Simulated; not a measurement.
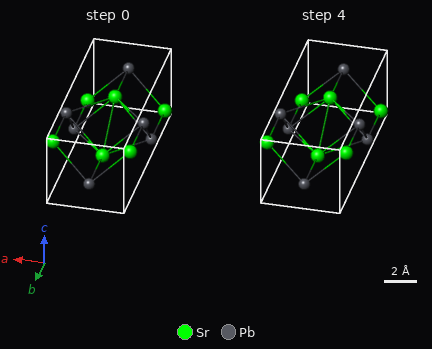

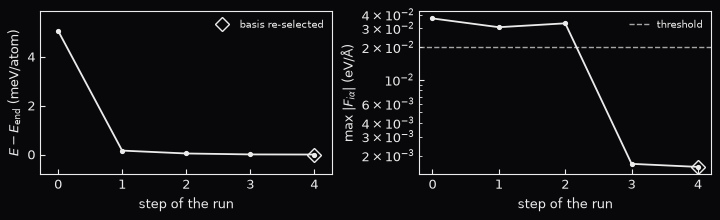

First and last geometry of a relaxation of a crystal of SrPb (built on the CrB type), with the history of the run. The picture is a ball-and-stick view of the conventional cell (2 times the calculation's cell), seen from a free direction. Lengths and directions refer to the drawn axes.

All numbers below come from an electronic-structure code, DFT r2SCAN, scalar-relativistic, plane waves, PAW.

The input:
```yaml
crystal:
  lattice:
    - [2.5284173351, -6.1770512079, 0.0]
    - [2.5284173351, 6.1770512079, 0.0]
    - [0.0, 0.0, 4.8403102635]
  atoms:
    - { symbol: Sr, position: [0.867594476, 0.132405524, 0.25] }
    - { symbol: Sr, position: [0.132405524, 0.867594476, 0.75] }
    - { symbol: Pb, position: [0.5824345063, 0.4175654937, 0.25] }
    - { symbol: Pb, position: [0.4175654937, 0.5824345063, 0.75] }
basis:
  ecutwfc: 500
  ecutrho_ratio: 4
kpoints:
  mp_grid: { grid: [8, 8, 8] }
hamiltonian:
  xc: r2scan
scf:
  occupations: { method: gaussian, width: 0.05 }
output:
  forces: true
  stress: true
  eigenvalues: true
relax:
  f_tol: 0.02
  max_steps: 40
  cell: { stress_tol: 0.2, fix: [volume] }
```

Command:
```bash
dft run input.yaml --threads 4 --pin off --max-ram 7168MiB --backend cpu --events-out ev --progress --plain --runs-dir out
```

Q: What do the curves and the structures tell?

A: It converged. After 3 accepted moves (4 points after the start) the energy has fallen by 5.1 meV per atom. Largest force component: 0.037 eV/Å at the start, 0.0016 eV/Å at the end. The pressure goes from −0.99 to −0.99 GPa. The SCF was repeated once at an unchanged geometry on a basis and grid sized afresh for the cell, which shifted the energy by less than 0.05 meV per atom at most. The largest moves relative to the cell, 0.013 Å, are those of Pb3 and Pb4. Pb3 goes along −b. Largest moves by element: Pb 0.013 Å, Sr 0.010 Å. The drawn cell changes at constant volume: a 5.057 → 5.171 Å (+2.2 %), b unchanged at 12.354 Å, c 4.840 → 4.734 Å (−2.2 %). Among the contacts that change: Sr1–Sr2 4.069 → 4.022 Å, Sr1–Pb3 3.666 → 3.707 Å, Pb3–Pb4 3.163 → 3.140 Å. The space group stays Cmcm (No. 63). Cost: 2.8 min on 4 threads of Intel(R) Xeon(R) Processor @ 2.50GHz (Skylake/Cascade Lake), on a shared host, peak memory 1.2 GiB.

```json
{"step": "0", "E − E(0), meV/atom": "0.00", "largest force component, eV/Å": "0.0369", "pressure, GPa": "-0.99", "note": ""}
{"step": "1", "E − E(0), meV/atom": "-4.90", "largest force component, eV/Å": "0.0307", "pressure, GPa": "-0.99", "note": ""}
{"step": "2", "E − E(0), meV/atom": "-5.02", "largest force component, eV/Å": "0.0333", "pressure, GPa": "-0.97", "note": ""}
{"step": "3", "E − E(0), meV/atom": "-5.06", "largest force component, eV/Å": "0.0017", "pressure, GPa": "-0.99", "note": ""}
{"step": "4", "E − E(0), meV/atom": "-5.06", "largest force component, eV/Å": "0.0016", "pressure, GPa": "-0.99", "note": "same geometry, new basis"}
```
